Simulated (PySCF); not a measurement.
## Atomic calculation, with input and output: Co²⁺

- system: Co²⁺, configuration 1s2 2s2 2p6 3s2 3p6 3d6 4s1, multiplicity 6.
- method: unrestricted PBE, dyall-av2z, non-relativistic, point nucleus (PySCF)

**Results in brief**

| quantity | value |
| --- | --- |
| outcome | converged |
| total energy | −1381.3157 hartree |
| kinetic energy | 1380.2214 hartree |
| ⟨S²⟩ | 8.750 |
| ⟨L²⟩ | 6.01 |
| SCF iterations | 6 |
| hardware | 1 CPU thread, shared host |
| CPU time | 1.6 s (integrals apart) |

**Remarks**

This is not the ground configuration of the species.

**The input**
```python
from pyscf import gto, scf, dft, mp, cc
import basis_set_exchange as bse
mol = gto.M(atom="Co 0 0 0", charge=2, spin=5, symmetry="D2h",
            basis=gto.basis.parse(bse.get_basis("dyall-av2z", elements=["Co"], fmt="nwchem")))
mf = dft.UKS(mol, xc="PBE")
mf.irrep_nelec = {'Ag': (6, 3), 'B1g': (1, 1), 'B2g': (1, 0), 'B3g': (1, 0), 'B1u': (2, 2), 'B2u': (2, 2), 'B3u': (2, 2)}
mf.kernel()
```

The script is an equivalent of what the driver set up; the driver started from orbitals of its own, so the log can be shorter than this script's would be, and it computed the properties (radii, ⟨L²⟩, response) afterwards. It held the occupations shell by shell, which the script's counts by irreducible representation don't always enforce.

**Log (extracts)**
```
damping factor = 0
level_shift factor = 0
DIIS = <class 'pyscf.scf.diis.CDIIS'>
diis_start_cycle = 1
diis_space = 10
diis_damp = 0
SCF conv_tol = 1e-09
SCF conv_tol_grad = None
number electrons alpha = 15  beta = 10
XC functionals = PBE
    J. P. Perdew, K. Burke, and M. Ernzerhof.,  Phys. Rev. Lett. 77, 3865 (1996)
    J. P. Perdew, K. Burke, and M. Ernzerhof.,  Phys. Rev. Lett. 78, 1396 (1997)
    J. P. Perdew, K. Burke, and M. Ernzerhof.,  Phys. Rev. Lett. 77, 3865 (1996)
    J. P. Perdew, K. Burke, and M. Ernzerhof.,  Phys. Rev. Lett. 78, 1396 (1997)
cycle= 1 E= -1381.31493765448  delta_E= -0.0208  |g|= 0.0613  |ddm|= 0.208
cycle= 2 E= -1381.3146902828  delta_E= 0.000247  |g|= 0.085  |ddm|= 0.0655
cycle= 3 E= -1381.31564790426  delta_E= -0.000958  |g|= 0.00534  |ddm|= 0.0232
cycle= 4 E= -1381.31565294687  delta_E= -5.04e-06  |g|= 0.000295  |ddm|= 0.00269
cycle= 5 E= -1381.31565295591  delta_E= -9.04e-09  |g|= 3.81e-05  |ddm|= 7.39e-05
cycle= 6 E= -1381.31565295617  delta_E= -2.57e-10  |g|= 7.85e-07  |ddm|= 2.16e-05
converged SCF energy = -1381.31565295617  <S^2> = 8.7504395  2S+1 = 6.0001465
```

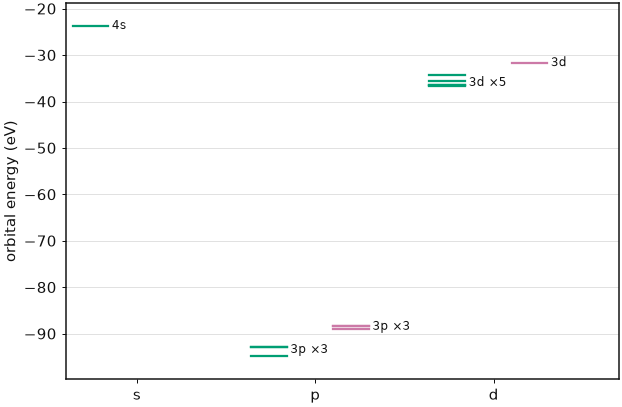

*Orbital energies of the mean field, from the top down to −94.9 eV, by angular momentum, α spin at the left of each column and β at the right; ×n counts the orbitals under one label. Empty levels that the record names by l alone aren't drawn.*

The highest filled orbital is 4s α at −23.7 eV, the lowest empty one d β at −31.5 eV.
